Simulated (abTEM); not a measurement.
# High-resolution microscope picture of SrHfO₃ along [001]

SrHfO₃, cubic, space group Pm3̄m (No. 221); a = 4.157 Å. Simulated picture (abTEM, multislice) for a parallel beam of 200 keV electrons through 21 Å of crystal, with a spherical aberration of 10 µm and a 35 mrad aperture. Underfocus counts as positive. On the right, the intensity at the marked columns in five pictures at separate settings of the focus.

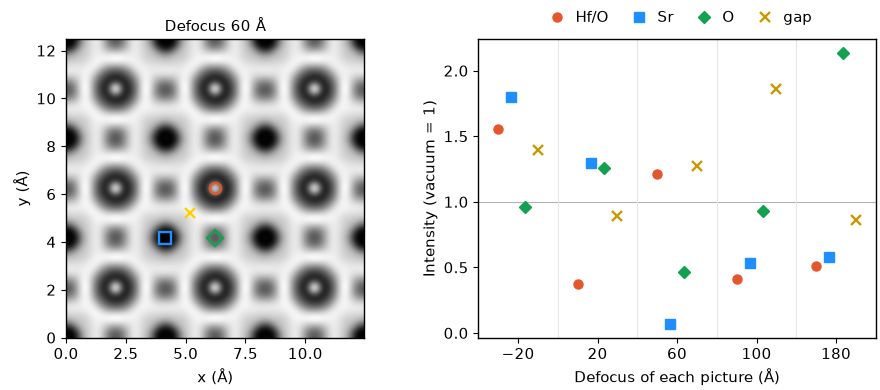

The Sr column is dark at a defocus of 60 Å (0.07 of the vacuum level) and bright at −20 Å (1.80). Whether atoms look dark or bright is a matter of focus, which is why such pictures are read beside a simulation. In the picture shown, the darkest of these places is the Sr column (0.07) and the brightest the gap (1.28). The structure is taken as given: this run doesn't tell whether it is the form that the compound takes at room conditions.

Run time: 6.1 s on 1 thread of Arm Neoverse V1, shared host (abTEM, HRTEM image, SrHfO3).
